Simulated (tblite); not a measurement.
Frequency calculation of C9H14Sn

The run: frequency calculation of C9H14Sn. Method and program: GFN2-xTB harmonic vibrations, gas phase (tblite 0.8.0).

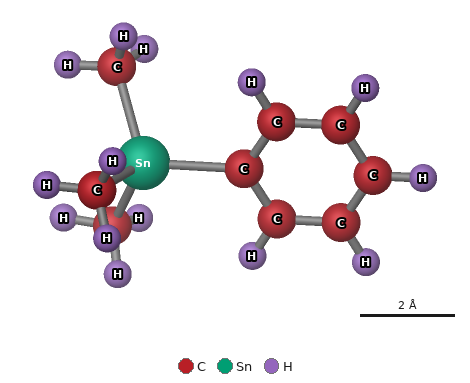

The structure (ball-and-stick view, seen at a tilt). Sticks mark near contacts. Bond lengths as drawn: C–C 1.38 to 1.39 Å, C–H 1.08 Å and C–Sn 2.18 to 2.20 Å.

Key numbers

```csv
quantity,value
outcome,converged
total energy,−773.2725 eV
zero-point energy,121.1520 kcal/mol
hardware,"1 CPU thread, shared host"
wall time,1.4 s
peak memory,0.18 GiB
```

Input file
```
{"job": {"kind": "ir", "xc": "GFN2-xTB", "basis": "xTB"}, "charge": 0, "multiplicity": 1}
C     -2.352876    -1.361418    -1.080711
Sn    -1.304927     0.210552     0.042459
C     -2.012867     0.190859     2.123527
C     -1.747146     2.178670    -0.831411
C      0.846849    -0.145033    -0.029601
C      1.736583     0.879348     0.256157
C      3.101519     0.662679     0.208508
C      3.594720    -0.587141    -0.121795
C      2.714791    -1.616191    -0.405026
C      1.350447    -1.393282    -0.361443
H     -2.288127    -2.312564    -0.564807
H     -1.927267    -1.474023    -2.071304
H     -3.399895    -1.101694    -1.183495
H     -3.071947     0.418647     2.153697
H     -1.482722     0.929513     2.713268
H     -1.854355    -0.784705     2.568148
H     -1.394170     2.974091    -0.185374
H     -2.817255     2.291937    -0.958330
H     -1.270762     2.282879    -1.799064
H      1.362271     1.859335     0.517820
H      3.781757     1.473373     0.428013
H      4.661138    -0.757387    -0.160232
H      3.091194    -2.596427    -0.661423
H      0.671309    -2.202255    -0.590025
```

The first line tells a small driver script what to run in tblite; the rest is the geometry in Å.

Command:
```bash
OMP_NUM_THREADS=1 python <driver script> task.json out
```

What the program printed
```
mode    cm-1     km/mol
  1      -6.7      0.00
  2      56.1      0.00
  3      63.4      0.02
  4      72.4      0.15
  5      82.6      0.04
  6      91.1      0.03
  7     121.2      3.44
  8     123.7      1.64
  9     124.6      0.73
 10     163.8      5.71
 11     205.7      4.85
 12     229.5     13.78
 13     357.2      0.00
 14     420.2      7.91
 15     437.7     32.23
 16     496.3     59.54
 17     496.9     55.51
 18     584.9      0.08
 19     623.4      0.70
 20     656.4      2.41
 21     683.3      0.08
 22     711.7     51.24
 23     712.7     34.12
 24     729.4      0.13
 25     760.9     92.28
 26     764.4     75.40
 27     767.0    218.39
 28     868.5      0.01
 29     892.8      0.04
 30     922.3      0.01
 31     931.4      0.03
 32     956.2      2.64
 33    1080.0      0.62
 34    1103.2      0.06
 35    1120.7      0.05
 36    1181.3      0.05
 37    1205.7      0.69
 38    1266.2      6.76
 39    1268.6      4.90
 40    1281.2      5.84
 41    1288.9      0.18
 42    1314.4      0.00
 43    1422.2      2.07
 44    1454.2      0.15
 45    1454.9      0.12
 46    1455.9      0.17
 47    1457.6      0.17
 48    1460.7      1.01
 49    1462.9      1.33
 50    1464.7      0.96
 51    1582.9      0.36
 52    1585.8      7.62
 53    3038.1      3.18
 54    3039.1      0.26
 55    3040.7      2.17
 56    3041.9      6.20
 57    3044.8      9.33
 58    3046.0      3.00
 59    3047.2     43.20
 60    3048.1     44.42
 61    3049.9     94.94
 62    3052.2     39.66
 63    3056.5     17.22
 64    3066.5      0.39
 65    3072.6    113.01
 66    3083.6     89.68
```

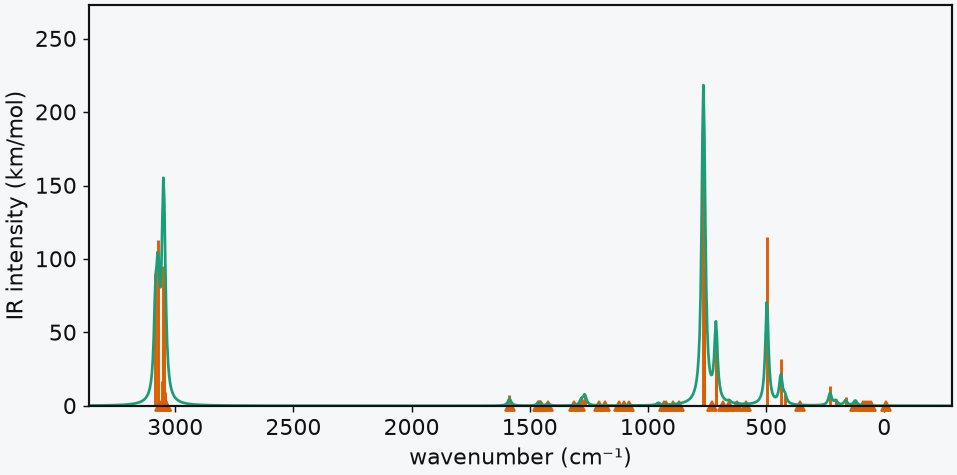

Harmonic infrared spectrum, unscaled: sticks (degenerate modes added up, dark ones marked on the axis) with a Lorentzian envelope of 16 cm⁻¹ full width, scaled to the tallest stick. 66 modes from 7i to 3084 cm⁻¹, none imaginary beyond the noise of the force constants (under 8i cm⁻¹). The strongest line is at 767 cm⁻¹ (218 km/mol).

Hardware used: one thread of Intel Xeon 6975P-C. The machine was shared with other jobs.
